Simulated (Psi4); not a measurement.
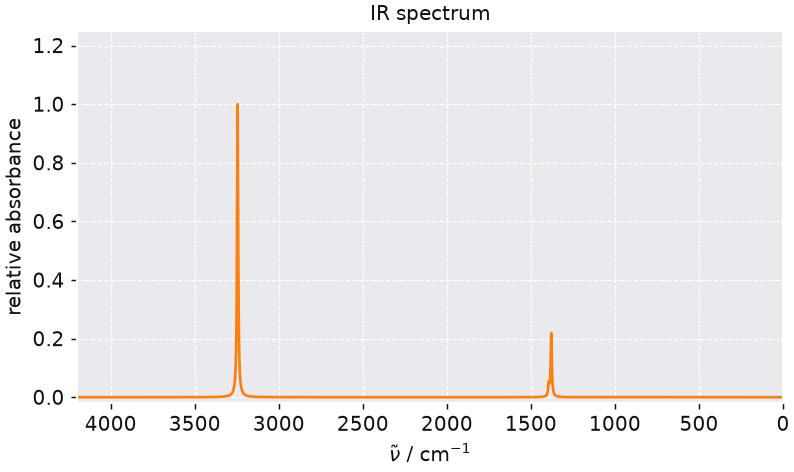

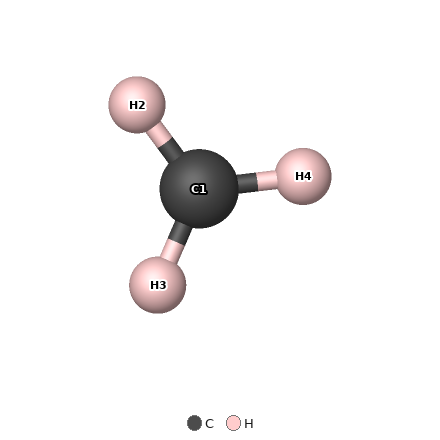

Infrared spectrum of CH₃⁺, SMILES [CH3+]. Unscaled harmonic wavenumbers and double-harmonic intensities, CAM-B3LYP/def2-SVP with Psi4, at a geometry relaxed at this level, isolated molecule. Modes within 2 cm⁻¹ of each other count as one line, with their intensities summed. Lorentzian lines of 8 cm⁻¹ full width. Close modes add up in the curve.

Q: List the modes.

A:
```csv
cm⁻¹,km/mol
1379.0 (×2),46.8
1393.9,9.0
3032.2,0.0
3245.1 (×2),216.7
```

Caveats: double-zeta basis.

Time and hardware: the Psi4 run behind this (4 atoms in its input) took 28 s of wall time on one thread of Intel Xeon Platinum 8559C (Emerald Rapids). The host was shared, so the time is rough.
